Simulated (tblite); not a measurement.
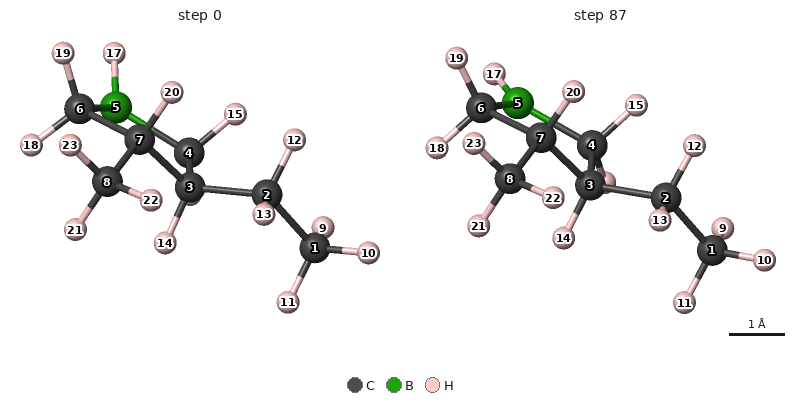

The structure of C₇H₁₅B before (left) and after (right) a relaxation, at one scale.

Style: ball-and-stick. Shown from a free direction.

Method: tblite, GFN2-xTB geometry optimisation, gas phase. 

Describe what moved and what it gained.

The atom that moves furthest after the best rigid fit is an H atom (0.61 Å). By element the largest moves are H 0.61 Å, C 0.15 Å, B 0.09 Å. Near-neighbour distances that change, for instance: C–H 1.124 → 1.094 Å, B–C 1.586 → 1.570 Å, C–C 1.540 → 1.525 Å, C–C 1.554 → 1.541 Å. Bond angles that change, for instance: C–B–H 119.4° → 126.7°, B–C–H 110.5° → 117.2°, B–C–H 110.2° → 116.3°. Over 87 geometry steps the energy falls by 0.446 eV. Cost: 1.1 s on 1 thread of Arm Neoverse N1, with other jobs on the host.
